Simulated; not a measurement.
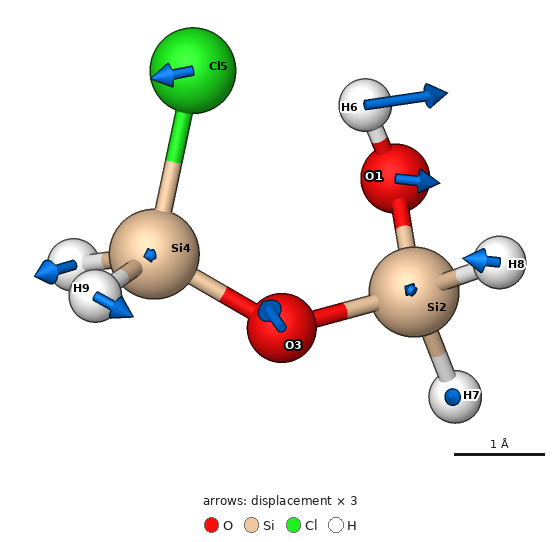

A relaxation of Si2H5O2Cl. The starting structure is drawn; blue arrows show the displacements, magnified 3 times. The two geometries are superimposed by the best rigid fit.

Style: ball-and-stick. Shown at a tilt.

The start comes from PBE-D4/def2-SVP.

Level of theory: RKS PBE0-D4/def2-TZVP. Settings: force threshold 0.005 eV/Å; at most 150 steps.

Q: Which element moves most?

A: Hydrogen: up to 0.34 Å, against 0.22 Å for oxygen.

Q: Describe the change and its energy.

A: Over 22 geometry steps the energy falls by 11.1 kJ/mol. Largest force component: 0.87 eV/Å at the start, 0.0024 eV/Å at the end. An H atom moves most after the best rigid fit: 0.34 Å. Largest moves by element: H 0.34 Å, O 0.22 Å, Cl 0.17 Å, Si 0.05 Å. Some distances before and after: O–Si 1.693 → 1.644 Å, Cl–Si 2.104 → 2.064 Å, O–Si 1.658 → 1.618 Å, O–Si 1.671 → 1.635 Å. Bond angles that change, for instance: Si–O–Si 133.3° → 142.4°, Si–O–H 114.1° → 118.0°.

Timing: a run of the PBE0-D4/def2-TZVP relaxation behind this (10 atoms in its input) needed 79 s of wall time on 4 threads of Arm Neoverse V1. The command was `dft run in.yaml --threads 4 --pin off --events-out ev --progress --plain --max-ram 10444MiB`. The host was shared with other jobs. The program was a development build.
